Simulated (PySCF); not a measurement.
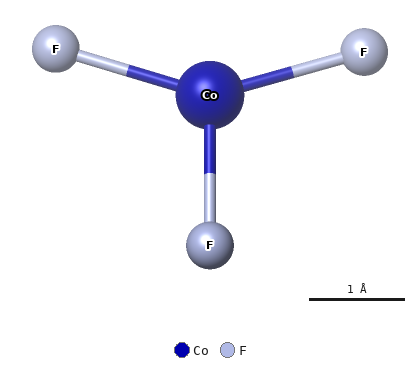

*The input geometry (ball-and-stick view, seen at a tilt). Sticks mark near contacts.*

Bond lengths as drawn: Co–F 1.70 Å.

## Frequency calculation of CoF$_{3}$

CoF$_{3}$, multiplicity 3, computed with UKS-based PBE0, Co def2-TZVP, F def2-TZVP; non-relativistic Hamiltonian; density fitting (PySCF 2.14.0).

### What the program printed
```
init E= -1681.93953559294
  alpha nocc = 28  HOMO = -0.404158733809271  LUMO = -0.17578432034697
  beta  nocc = 26  HOMO = -0.384120416241748  LUMO = -0.182495081279276
  HOMO = -0.384120416242  LUMO = -0.182495081279  gap/eV = 5.48650
cycle= 1 E= -1681.93953542321  delta_E= 1.7e-07  |g|= 0.000334  |ddm|= 0.00122
  alpha nocc = 28  HOMO = -0.404158819168895  LUMO = -0.175782666931326
  beta  nocc = 26  HOMO = -0.384097324714767  LUMO = -0.18249323380171
  HOMO = -0.384097324715  LUMO = -0.182493233802  gap/eV = 5.48593
cycle= 2 E= -1681.9395353637  delta_E= 5.95e-08  |g|= 0.000651  |ddm|= 0.00059
  alpha nocc = 28  HOMO = -0.404157971446192  LUMO = -0.175784831736615
  beta  nocc = 26  HOMO = -0.384112323442372  LUMO = -0.182495109191199
  HOMO = -0.384112323442  LUMO = -0.182495109191  gap/eV = 5.48628
cycle= 3 E= -1681.93953550863  delta_E= -1.45e-07  |g|= 8.84e-05  |ddm|= 0.00032
  alpha nocc = 28  HOMO = -0.404157283964874  LUMO = -0.17578302499105
  beta  nocc = 26  HOMO = -0.384110083420304  LUMO = -0.18249326070735
  HOMO = -0.38411008342  LUMO = -0.182493260707  gap/eV = 5.48627
cycle= 4 E= -1681.93953551842  delta_E= -9.79e-09  |g|= 4.36e-05  |ddm|= 0.000125
  alpha nocc = 28  HOMO = -0.404158606549769  LUMO = -0.175790364929959
  beta  nocc = 26  HOMO = -0.384113793204292  LUMO = -0.18249983505595
  HOMO = -0.384113793204  LUMO = -0.182499835056  gap/eV = 5.48620
cycle= 5 E= -1681.93953552645  delta_E= -8.03e-09  |g|= 6.96e-05  |ddm|= 0.000162
  alpha nocc = 28  HOMO = -0.404156683279422  LUMO = -0.175783518735289
  beta  nocc = 26  HOMO = -0.384109563492188  LUMO = -0.182493354138795
  HOMO = -0.384109563492  LUMO = -0.182493354139  gap/eV = 5.48626
cycle= 6 E= -1681.93953553098  delta_E= -4.53e-09  |g|= 2.97e-05  |ddm|= 8.62e-05
  alpha nocc = 28  HOMO = -0.40415714502803  LUMO = -0.17578541227106
  beta  nocc = 26  HOMO = -0.38411029111844  LUMO = -0.182494911739652
  HOMO = -0.384110291118  LUMO = -0.18249491174  gap/eV = 5.48623
cycle= 7 E= -1681.93953553713  delta_E= -6.15e-09  |g|= 1.88e-05  |ddm|= 0.000173
  alpha nocc = 28  HOMO = -0.404156400092313  LUMO = -0.175785439861339
  beta  nocc = 26  HOMO = -0.38411007126927  LUMO = -0.18249454762006
  HOMO = -0.384110071269  LUMO = -0.18249454762  gap/eV = 5.48624
cycle= 8 E= -1681.93953554221  delta_E= -5.08e-09  |g|= 9.85e-06  |ddm|= 0.000256
  alpha nocc = 28  HOMO = -0.404157574957728  LUMO = -0.175786158547848
  beta  nocc = 26  HOMO = -0.384111792201048  LUMO = -0.182495204080978
  HOMO = -0.384111792201  LUMO = -0.182495204081  gap/eV = 5.48627
cycle= 9 E= -1681.93953554307  delta_E= -8.54e-10  |g|= 9.14e-06  |ddm|= 8.31e-05
  alpha nocc = 28  HOMO = -0.404156892892036  LUMO = -0.17578582146572
  beta  nocc = 26  HOMO = -0.384111631626055  LUMO = -0.182494856846503
  HOMO = -0.384111631626  LUMO = -0.182494856847  gap/eV = 5.48627
cycle= 10 E= -1681.93953554345  delta_E= -3.76e-10  |g|= 5.74e-06  |ddm|= 5.1e-05
  alpha nocc = 28  HOMO = -0.404156785576678  LUMO = -0.175785639026286
  beta  nocc = 26  HOMO = -0.384111976886915  LUMO = -0.182494558384883
  HOMO = -0.384111976887  LUMO = -0.182494558385  gap/eV = 5.48629
cycle= 11 E= -1681.93953554363  delta_E= -1.86e-10  |g|= 4.41e-06  |ddm|= 3.14e-05
  alpha nocc = 28  HOMO = -0.404157073096414  LUMO = -0.1757857316219
  beta  nocc = 26  HOMO = -0.384112618371498  LUMO = -0.182494725290287
  HOMO = -0.384112618371  LUMO = -0.18249472529  gap/eV = 5.48630
cycle= 12 E= -1681.93953554377  delta_E= -1.43e-10  |g|= 2.86e-06  |ddm|= 3.07e-05
  alpha nocc = 28  HOMO = -0.404157065752326  LUMO = -0.175785633625492
  beta  nocc = 26  HOMO = -0.384112918216941  LUMO = -0.182494632503712
  HOMO = -0.384112918217  LUMO = -0.182494632504  gap/eV = 5.48631
cycle= 13 E= -1681.93953554387  delta_E= -9.78e-11  |g|= 2.59e-06  |ddm|= 2.2e-05
  alpha nocc = 28  HOMO = -0.404157111033336  LUMO = -0.175785587400681
  beta  nocc = 26  HOMO = -0.384112863401047  LUMO = -0.182494605457684
  HOMO = -0.384112863401  LUMO = -0.182494605458  gap/eV = 5.48631
Extra cycle  E= -1681.9395355439  delta_E= -3e-11  |g|= 3.32e-06  |ddm|= 8.22e-06
converged SCF energy = -1681.9395355439  <S^2> = 2.4134529  2S+1 = 3.2640177
```

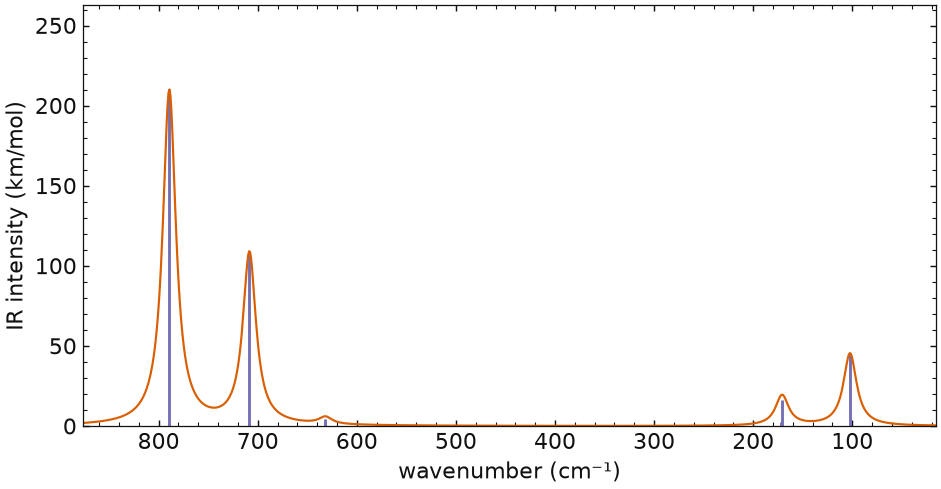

*Harmonic infrared spectrum, unscaled: sticks (degenerate modes added up, dark ones marked on the axis) with a Lorentzian envelope of 16 cm⁻¹ full width, scaled to the tallest stick.*

6 modes from 102 to 789 cm⁻¹, none imaginary. The strongest line is at 789 cm⁻¹ (210 km/mol). All modes, in cm⁻¹ (km/mol): 102 (46), 171 (16.4), 172 (2.8), 632 (4.5), 708 (108), 789 (210).

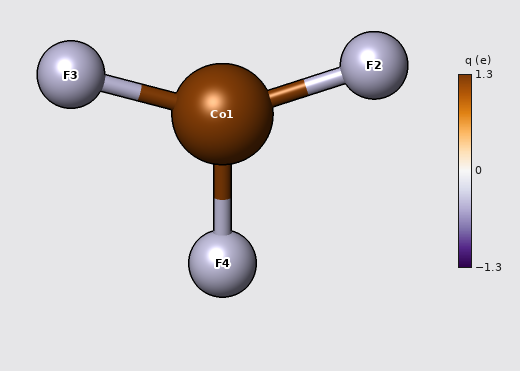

*Mulliken charges, as the colour of each atom (ball-and-stick view, seen at a tilt; atoms are numbered from 1 in the order of the input; Mulliken charges depend strongly on the basis).*

By element: Co +1.26 and F −0.43 to −0.40 e.

This output came from the following input.

### The input
```python
from pyscf import gto, scf, dft
mol = gto.M(atom='''
Co     0.056673     0.098091    -0.002369
F      1.715227    -0.276014     0.000854
F     -1.095830     1.348089     0.000436
F     -0.795197    -1.376354     0.006060''',
    basis={'Co': 'def2-TZVP', 'F': 'def2-TZVP'},
    charge=0, spin=2)
mf = dft.UKS(mol, xc='PBE0')
mf.grids.atom_grid = (75, 302)
aux = {'Co': 'def2-universal-JKFIT', 'F': 'def2-universal-JKFIT'}
mf = mf.density_fit(auxbasis=aux)
mf.conv_tol = 1e-09
mf.diis_space = 10
mf.max_cycle = 60
mf.verbose = 4
mf.kernel()
```

The script is an equivalent of the set-up of the self-consistent field. The run itself was carried out by a driver, which started from the orbitals of the step before it where there was one and computed the further properties.

Run as:
```bash
OMP_NUM_THREADS=4 python axn.py task.json out
```

### Key numbers

- outcome: converged
- total energy: −1681.939536 hartree
- ⟨S²⟩: 2.413
- zero-point energy: 0.005864 hartree
- dipole moment: 1.28 D
- wavenumbers, lowest and highest: 102 and 789 cm⁻¹
- hardware: 4 threads of Arm Neoverse V2, 24 GiB of memory available, shared host
- wall time: 10 min (CPU time 35 min)
- peak memory: 1.6 GiB

### Notes

Checks after the run noted: the SCF density has lower symmetry than the nuclear frame; spin contamination. ⟨S²⟩ is 2.41 against 2.00 for a pure state: the solution is spin-contaminated.
